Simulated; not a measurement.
# CaHfAs2: further runs on a relaxed guess

This session takes a relaxed cell of CaHfAs2 and sets out to see whether it has a gap, which orbitals make up the states near it and how charge is shared, tighten the relaxation, test it by its phonons and get its elastic tensor.

Method: DFT PBE, scalar-relativistic, plane waves, PAW.

1 further run of the same task is left out (it didn't finish). Runs told in other sessions of the task aren't counted.

**1. Starting point**

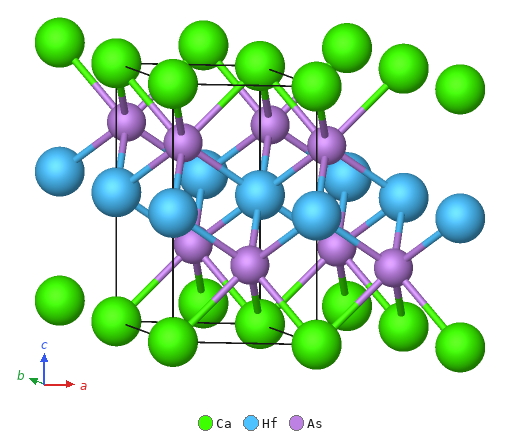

Start, viewed slightly off an axis; calcium green, hafnium blue, arsenic purple. 2×2×1 cells are drawn. Atoms on the faces are drawn again on the opposite ones.

Structure file:

```cif
data_structure
_symmetry_space_group_name_H-M 'P-3m1'
_symmetry_Int_Tables_number 164
_cell_length_a 3.9215
_cell_length_b 3.9215
_cell_length_c 7.0774
_cell_angle_alpha 90.000
_cell_angle_beta 90.000
_cell_angle_gamma 120.000
_cell_volume 94.25
loop_
_atom_site_label
_atom_site_type_symbol
_atom_site_symmetry_multiplicity
_atom_site_Wyckoff_symbol
_atom_site_fract_x
_atom_site_fract_y
_atom_site_fract_z
_atom_site_occupancy
Ca1 Ca 1 a 0.00000 0.00000 0.00000 1
Hf1 Hf 1 b 0.00000 0.00000 0.50000 1
As1 As 2 d 0.33333 0.66667 0.72193 1
```

It is the end of an earlier relaxation with the same method, from a generated guess; it needn't be the stable form of this composition. At a tolerance of 0.05 Å it has space group P-3m1 (No. 164); it has 23.56 Å³/atom, an uncorrected energy of -1.07 eV/atom over the elements.

**2. Bands, states and charges**

File input.yaml:

```yaml
crystal:
  lattice:
    - [3.9214514892, -2.89e-08, 0.0]
    - [-1.9607257196, 3.3960766238, 0.0]
    - [0.0, 0.0, 7.077376]
  atoms:
    - { symbol: Ca, position: [0.0, 0.0, 0.0] }
    - { symbol: Hf, position: [0.0, 0.0, 0.5] }
    - { symbol: As, position: [0.3333333333, 0.6666666667, 0.721927] }
    - { symbol: As, position: [0.6666666667, 0.3333333333, 0.278073] }
basis:
  ecutwfc: 420
kpoints:
  mp_grid: { grid: [12, 12, 8] }
  band_path:
    path:
      - [[0.0, 0.0, 0.0], [0.5, 0.0, 0.0], [0.33333333, 0.33333333, 0.0], [0.0, 0.0, 0.0], [0.0, 0.0, 0.5], [0.5, 0.0, 0.5], [0.33333333, 0.33333333, 0.5], [0.0, 0.0, 0.5]]
      - [[0.5, 0.0, 0.5], [0.5, 0.0, 0.0]]
      - [[0.33333333, 0.33333333, 0.5], [0.33333333, 0.33333333, 0.0]]
    npoints: 14
hamiltonian:
  xc: pbe
scf:
  occupations: { method: gaussian, width: 0.1 }
  n_extra_bands: 10
output:
  forces: true
  stress: true
  eigenvalues: true
  populations: true
  dos: { projected: true, de: 0.02, nscf_kmesh: { grid: [15, 15, 10] } }
  bader: true
  write_density: true
  write_potential: true
  elf: true
  volumetric_format: npy
```

Launch:

```console
dft run input.yaml --threads 1 --pin off --max-ram 3072MiB --backend cpu --events-out ev --progress --plain --runs-dir out
```

Output:

```text
Warning: RAYON_NUM_THREADS=1 ignored (pool sized by the plan → 1); use --threads N
scf.n_extra_bands = 10 over 33 filled bands (N_el = 66.0): the run solves 43 bands
Engine: dft, x86_64-unknown-linux-gnu
Pseudopotentials: kind: paw
Pseudopotential: Ca, paw, valence charge 10, recommended cutoff 420 eV (normal), Ca.paw
Pseudopotential: Hf, paw, valence charge 26, recommended cutoff 420 eV (normal), Hf.paw
Pseudopotential: As, paw, valence charge 15, recommended cutoff 420 eV (normal), As.paw
Functional definition: PBE
  parameter kappa = 0.804
  parameter beta = 0.06672455060314922
  exchange = pbe_x(kappa = kappa, mu = beta*pi^2/3)
  correlation = pbe_c(beta = beta)
Crystal: 4 atoms, lattice volume = 94.253 Å³
Basis set: ecut = 420 eV, 1883 PW (Γ), exchange–correlation on 54×54×96 points (8 copies of the dense FFT grid, shifted against one another)
Bands: 43, of which v1, the nominal top of the filled ones, is band 33 counted from 1 (32 counted from 0)
Symmetry: 12 space group operations
Space group: P-3m1 (ITA 164), of the structure as read, at distance tolerance 4.6e-5 Å
k-points: 131 of 1152
Non-local potential: Ca, projectors of the file, l = 0: 3, l = 1: 2, l = 2: 2
Non-local potential: Hf, projectors of the file, l = 0: 3, l = 1: 2, l = 2: 2, l = 3: 3
Non-local potential: As, projectors of the file, l = 0: 2, l = 1: 2, l = 2: 3, l = 3: 1
PAW form: soft (Blöchl's): semilocal exchange-correlation on the pseudo side does not see the compensation charge
PAW one-centre angular grid: Ca, 110 points (default); XC on 64 Gauss nodes
PAW one-centre angular grid: Hf, 590 points (default); XC on 64 Gauss nodes
PAW one-centre angular grid: As, 590 points (default); XC on 64 Gauss nodes
Initial density: superposition of atomic densities (neutral atoms: chi_scale 0, normalization atom), corrected by the library's trained network
Initial wavefunctions: pseudopotential atomic-orbital guess
Functional: x = pbe(κ = 0.804, μ = 0.2195149727645171), c = pbe(β = 0.06672455060314922)
SCF iter   1: F=—  HF=-27254.786449 eV  |F-HF|=—  |Δ(HF+E_count)|=         —  Δρ=1.89e-3  dr2=1.20e-2  ethr=1.77e-3  ⟨swp⟩=8.2  Hψ=24139  notcnv=0  defer=27
preconditioner: auto → LDOS  [metal: Δε(μ)=0.002 eV  Ē_g=14.038 eV  σ=0.100 eV  W_gap=0.01  n_scr=34 (ndim 8)  ℏωp=22.9 eV  f_vac=0.015  D(μ)=0.64/eV (n_scr^D=2)  β→1.0]
SCF iter   2: F=—  HF=-27254.793942 eV  |F-HF|=—  |Δ(HF+E_count)|=   7.49e-3  Δρ=2.37e-3  dr2=4.62e-2  ethr=1.82e-5  ⟨swp⟩=2.0  Hψ=7658  notcnv=0  defer=113
SCF iter   3: F=—  HF=-27254.786805 eV  |F-HF|=—  |Δ(HF+E_count)|=   7.14e-3  Δρ=3.32e-4  dr2=1.55e-4  ethr=1.82e-5  ⟨swp⟩=2.0  Hψ=6139  notcnv=0  defer=113
SCF iter   4: F=—  HF=-27254.786766 eV  |F-HF|=—  |Δ(HF+E_count)|=   3.93e-5  Δρ=1.41e-4  dr2=7.10e-5  ethr=2.35e-7  ⟨swp⟩=2.0  Hψ=8245  notcnv=0  defer=113
SCF iter   5: F=—  HF=-27254.786720 eV  |F-HF|=—  |Δ(HF+E_count)|=   4.61e-5  Δρ=6.54e-5  dr2=8.13e-6  ethr=1.08e-7  ⟨swp⟩=2.0  Hψ=9752  notcnv=0  defer=70
SCF iter   6: F=-27254.786716 eV  HF=-27254.786716 eV  |F-HF|=4.20e-8  |Δ(HF+E_count)|=   4.02e-6  Δρ=8.94e-6  dr2=9.49e-8  ethr=1.52e-10  ⟨swp⟩=10.9  Hψ=43218  notcnv=0
SCF 1 converged in 6 iterations: F = -27254.786716 eV  dr2 = 9.49e-8
NSCF: frozen V_eff on 129 k-points
NSCF: frozen V_eff on 238 k-points
SCF converged after 6 iterations
Free energy (F): -27254.786716 eV
Harris-Foulkes:  -27254.786716 eV  (|F-HF|=4.20e-8)
Internal energy: -27254.783580 eV  (E = F + TS)
E sigma→0 (E₀):  -27254.785148 eV
Entropy (-TS):   -0.003136 eV (-0.784 meV/atom)
Fermi energy:    11.589044 eV
--- Per-component energies (eV) ---
  E_band       = -703.117363
  E_kinetic    = 906.839080
  E_local      = -11475.310405  (includes V_loc(G=0)·N_el)
  E_nonlocal   = -2522.202097
  E_hartree    = 5579.850888
  E_xc         = -596.391226
  E_vxc        = -596.937523  (∫ρ·V_xc dr)
  E_paw        = -11455.434442  (= ΣΔE_a)
  E_vpaw       = 1824.811502  (= ΣTr[D̂ρ^β])
  E_aug_tail   = 0.000008  (compensation charges beyond the density's cutoff)
  E_ewald      = -7692.135386
  E_smearing   = -0.003136  (= −TS)
  E_closure    = 0.000000  (closes the sum)
  Σ components = -27254.786716   (vs F -27254.786716, Δ=0.00e0)
--- Forces (eV/Å), atoms counted from 1 ---
  atom   1  Ca     0.00000000     0.00000000     0.00000000
  atom   2  Hf     0.00000000     0.00000000     0.00000000
  atom   3  As    -0.00000000    -0.00000000     0.00080954
  atom   4  As     0.00000000     0.00000000    -0.00080954
  max |Σ_I F_I| component: 2.31e-18 eV/Å
--- Stress (GPa, compression-positive) ---
        0.012561       0.000000      -0.000000
        0.000000       0.012561       0.000000
       -0.000000       0.000000       0.019771
  P = ⅓ Tr σ = 0.0150 GPa (0.150 kbar)
--- Band table (eV; the first three rows and the last of 131) ---
  k-point 0: bands = ["-51.1324", "-29.1872", "-23.1020", "-23.1020", "-23.0979", "-23.0979", "-23.0897", "-23.0897", "-23.0895", "-23.0895", "-23.0864", "-23.0863", "-19.7407", "-19.7407", "-19.7241", "-10.2195", "-10.2005", "-10.2005", "-1.1319", "-1.1062", "-1.1017", "-1.0918", "-1.0918", "-1.0833", "-1.0833", "-0.0048", "1.5279", "6.6729", "9.4614", "9.4614", "11.5088", "11.5897", "12.3145", "12.3145", "12.6363", "12.6363", "14.0683", "14.0683", "14.8344", "15.8115", "15.8889", "15.8889", "16.7315"]
  k-point 1: bands = ["-51.1324", "-29.1872", "-23.1020", "-23.1020", "-23.0979", "-23.0979", "-23.0897", "-23.0897", "-23.0895", "-23.0895", "-23.0864", "-23.0863", "-19.7407", "-19.7407", "-19.7240", "-10.2201", "-10.2005", "-10.2005", "-1.1320", "-1.1062", "-1.1018", "-1.0918", "-1.0918", "-1.0833", "-1.0833", "0.0234", "1.4753", "6.7893", "9.4805", "9.4805", "10.8985", "12.0606", "12.1641", "12.1641", "12.6730", "12.6730", "14.2572", "14.2572", "14.9482", "15.7251", "15.8327", "15.8327", "16.8438"]
  k-point 2: bands = ["-51.1324", "-29.1872", "-23.1020", "-23.1020", "-23.0978", "-23.0978", "-23.0898", "-23.0898", "-23.0894", "-23.0894", "-23.0865", "-23.0863", "-19.7407", "-19.7407", "-19.7238", "-10.2214", "-10.2005", "-10.2005", "-1.1322", "-1.1062", "-1.1019", "-1.0918", "-1.0918", "-1.0833", "-1.0833", "0.0991", "1.3427", "7.1103", "9.5295", "9.5295", "10.1694", "11.8905", "11.8905", "12.4751", "12.7267", "12.7267", "14.6671", "14.6671", "14.7981", "15.7513", "15.7513", "16.0182", "17.0572"]
  k-point 130: bands = ["-51.1303", "-29.1761", "-23.1013", "-23.1005", "-23.1005", "-23.0976", "-23.0889", "-23.0886", "-23.0886", "-23.0885", "-23.0850", "-23.0850", "-19.7975", "-19.7975", "-19.7012", "-10.2895", "-10.2895", "-10.1864", "-1.1185", "-1.1180", "-1.0942", "-1.0942", "-1.0885", "-1.0885", "-1.0833", "1.6440", "1.6440", "7.8364", "8.1032", "8.1032", "9.1302", "9.4532", "9.4532", "13.2502", "13.2502", "13.2759", "15.0849", "15.0849", "15.9269", "16.1290", "16.1290", "18.1190", "18.2566"]
--- Löwdin populations: 4 sites ---
  site symbol       q [e]
     0     Ca      8.4242
     1     Hf     25.3727
     2     As     15.9034
     3     As     15.9034
  spilling = 0.006004 (of n_electrons = 66.000000)
--- Bader charges: 4 sites ---
  site symbol  charge [e]  shift [e]
     0     Ca      1.3490     0.0001
     1     Hf      1.7212     0.0005
     2     As     -1.5351     0.0002
     3     As     -1.5351     0.0002
  estimated error of the sums over rays = 6.4e-4 e
```

Wall time 52 s (1 thread of AMD EPYC 9R45 (Zen 5), shared host); peak memory 0.88 GiB.

Per atom:

| atom | Löwdin electrons | Bader charge (e) | Bader volume (Å³) |
| --- | --- | --- | --- |
| Ca1 | 8.42 | +1.35 | 14.4 |
| Hf2 | 25.37 | +1.72 | 15.2 |
| As3 | 15.90 | -1.54 | 32.3 |
| As4 | 15.90 | -1.54 | 32.3 |

The Löwdin counts miss 0.40 of the 66 electrons, which the atomic orbitals do not span, so they are no charges.

From bands.tsv, the levels nearest the Fermi level at the path's corners, in eV from the Fermi level:

| point | band 30 | band 31 | band 32 | band 33 | band 34 | band 35 | band 36 | band 37 |
| --- | --- | --- | --- | --- | --- | --- | --- | --- |
| Γ | -2.13 | -0.08 | 0.00 | 0.72 | 0.72 | 1.05 | 1.05 | 2.48 |
| M | -2.80 | -2.13 | -1.99 | -0.77 | -0.19 | 1.75 | 2.68 | 2.71 |
| K | -3.42 | -2.27 | -2.27 | -1.74 | 1.42 | 2.35 | 2.35 | 2.64 |
| Γ | -2.13 | -0.08 | 0.00 | 0.72 | 0.72 | 1.05 | 1.05 | 2.48 |
| A | -1.98 | -1.98 | -0.01 | -0.01 | 1.20 | 1.20 | 1.47 | 2.52 |
| L | -2.32 | -1.96 | -1.76 | -1.05 | 0.21 | 1.68 | 2.70 | 2.72 |
| H | -3.49 | -2.46 | -2.14 | -2.14 | 1.66 | 1.66 | 1.69 | 3.50 |
| A | -1.98 | -1.98 | -0.01 | -0.01 | 1.20 | 1.20 | 1.47 | 2.52 |
| L | -2.32 | -1.96 | -1.76 | -1.05 | 0.21 | 1.68 | 2.70 | 2.72 |
| M | -2.80 | -2.13 | -1.99 | -0.77 | -0.19 | 1.75 | 2.68 | 2.71 |
| H | -3.49 | -2.46 | -2.14 | -2.14 | 1.66 | 1.66 | 1.69 | 3.50 |
| K | -3.42 | -2.27 | -2.27 | -1.74 | 1.42 | 2.35 | 2.35 | 2.64 |

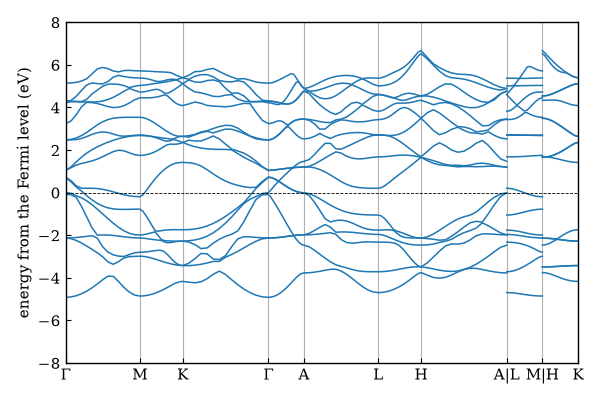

Bands along the path. Deeper bands lie below the window drawn.

States per cell in windows of 1 eV, from dos.tsv and pdos.tsv (zero at the Fermi level):

```csv
from,to,total,Hf 5d,As 4p
-8,-7,0.00,0.00,0.00
-7,-6,0.00,0.00,0.00
-6,-5,0.00,0.00,0.00
-5,-4,1.36,0.22,0.83
-4,-3,2.44,0.40,1.69
-3,-2,3.74,1.03,2.46
-2,-1,3.51,0.57,2.63
-1,0,0.93,0.19,0.65
0,1,1.52,0.98,0.27
1,2,2.52,1.25,0.31
2,3,4.09,2.27,0.38
3,4,2.94,0.77,0.35
```

The solved bands begin to run out at 4.9 eV, so nothing above is shown.

A further 54 or so states lie below the table's range.

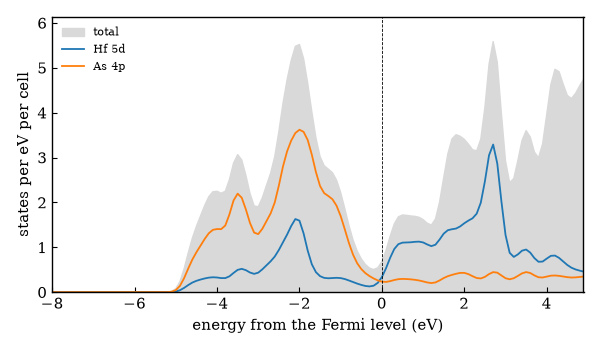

Total and projected density of states, smoothed over about 0.40 eV.

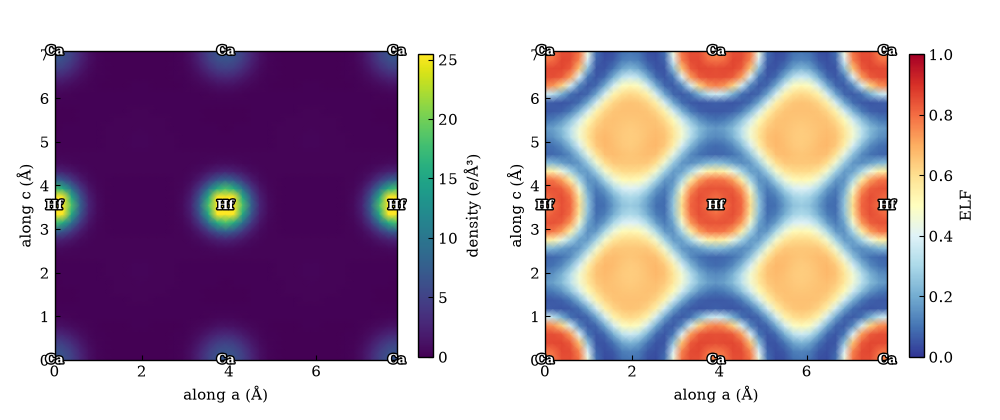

Density (left) and ELF (right) in a lattice plane of the grid's cell (edges 3.92 and 7.08 Å, at 0.000 of the third edge), which holds Ca and Hf. Only atoms in the plane are labelled; the density scale stops at 25.44 e/Å³. Both are smooth fields of the valence electrons: close to the nuclei they are not physical.

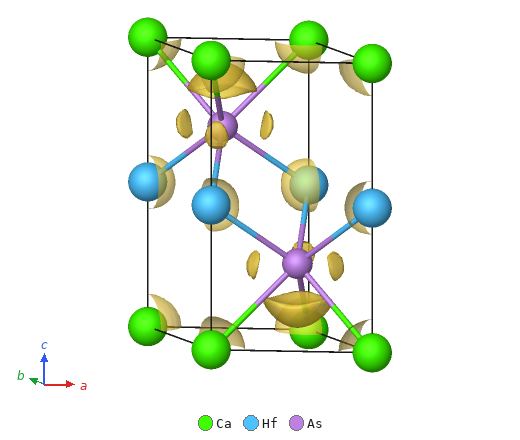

Surface of ELF = 0.74, drawn in one cell.

Outside the cores ELF peaks at 0.80 beside As, off the lines to its neighbours, 1.4 Å from As.

(Part 1 of 4 ends here.)
